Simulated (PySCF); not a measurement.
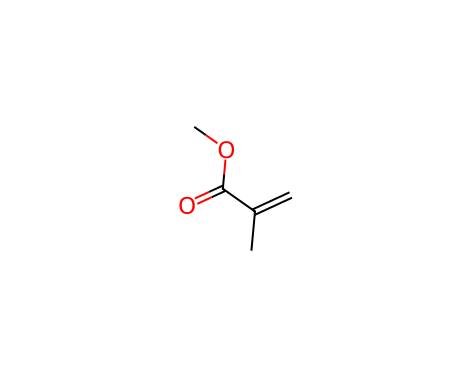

**Give its SMILES.**

C=C(C)C(=O)OC

**Give the formula, hydrogens included.**

C5H8O2.

The parts below concern this one geometry. Atoms keep their numbers from picture to picture. The computed structure is the end point of a PBE0-D3(BJ)/def2-SVP optimisation. No frequency run is at hand to confirm it as a minimum.

**Shape**

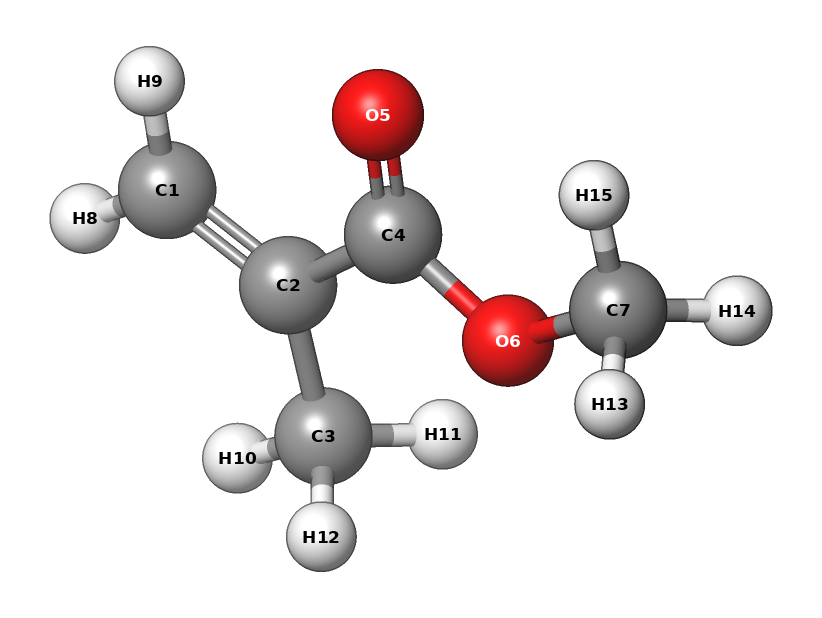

No frequency run is at hand to confirm it as a minimum.

**What is the geometry at C2?**

C2 has 3 neighbours (C1 at 1.34, C3 at 1.50, C4 at 1.50 Å); the arrangement is trigonal planar.

**How are the neighbours of atom 4 arranged?**

C4 has 3 neighbours (C2 at 1.50, O5 at 1.20, O6 at 1.34 Å); the arrangement is trigonal planar.

**Describe the coordination of atom 3.**

C3 has 4 neighbours (C2 at 1.50, H10 at 1.10, H11 at 1.10, H12 at 1.10 Å); the arrangement is tetrahedral.

**Describe the coordination of atom 1.**

C1 has 3 neighbours (C2 at 1.34, H8 at 1.09, H9 at 1.09 Å); the arrangement is trigonal planar.

**What is the dihedral angle C1–C2–C4–O5?**

1° in size, that is syn (eclipsed).

**Polarisability**

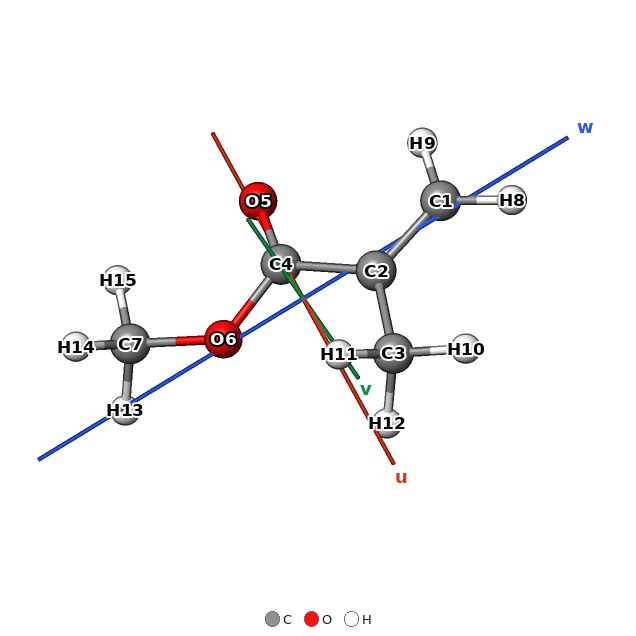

The lines u, v and w are the principal axes of the static dipole polarisability. No frequency run is at hand to confirm it as a minimum. Level of theory: PBE0/def2-SVPD (PySCF 2.14.0).

**Along which axis is the molecule most polarisable, and along which least?**

Most along w (close to the long direction C1···C7), least along v.

**Give the three principal values.**

u 69.6, v 49.2, w 90.7 bohr³; mean 69.8, anisotropy 36.0 bohr³.

**Electronic properties**

No frequency run is at hand to confirm it as a minimum. Level of theory: PBE0/def2-SVPD, gas phase (PySCF 2.14.0). Excitations: vertical, linear response.

**Estimate the brightest of the 10 lowest singlets.**

6.01 eV.

**Estimate the HOMO energy (Kohn–Sham orbital).**

−7.77 eV.

**Give the lowest vertical singlet excitation at this level.**

5.04 eV.

**Estimate the HOMO–LUMO gap.**

6.52 eV.

**NMR shielding**

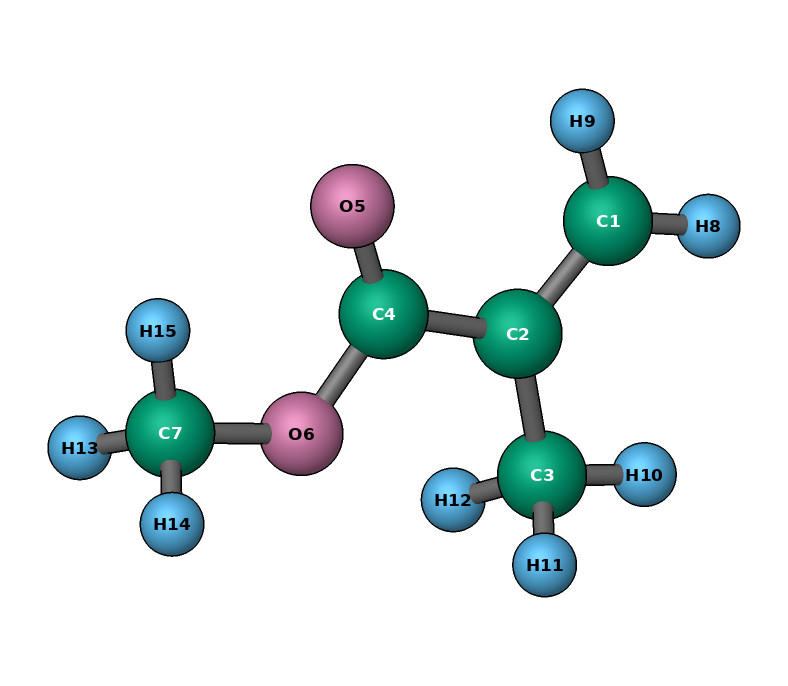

No frequency run is at hand to confirm it as a minimum. Method: GIAO PBE0/pcSseg-1 NMR shielding, non-relativistic, gas phase (PySCF 2.14.0). Principal shieldings σ11 ≤ σ22 ≤ σ33, span Ω = σ33 − σ11, skew κ = 3(σiso − σ22)/Ω.

**Which O atom has the most anisotropic shielding?**

O5, with a span of 647 ppm.

Give the shielding tensors of the O atoms.

```json
{"atom": "O5", "σ11": "−300.6", "σ22": "−198.8", "σ33": "346.3", "σiso": "−51.0", "Ω": "646.8", "κ": "0.69"}
{"atom": "O6", "σ11": "−22.2", "σ22": "230.4", "σ33": "258.2", "σiso": "155.5", "Ω": "280.4", "κ": "−0.80"}
```

Shieldings and span in ppm.

Wall times with 15 atoms in the input: PBE0/pcSseg-1 NMR shielding, 16 s; PBE0-D3(BJ)/def2-SVP geometry optimisation, 47 s; TDDFT PBE0/def2-SVPD, 3.7 min. They ran on one thread (processor not recorded). This isn't a like-for-like benchmark.
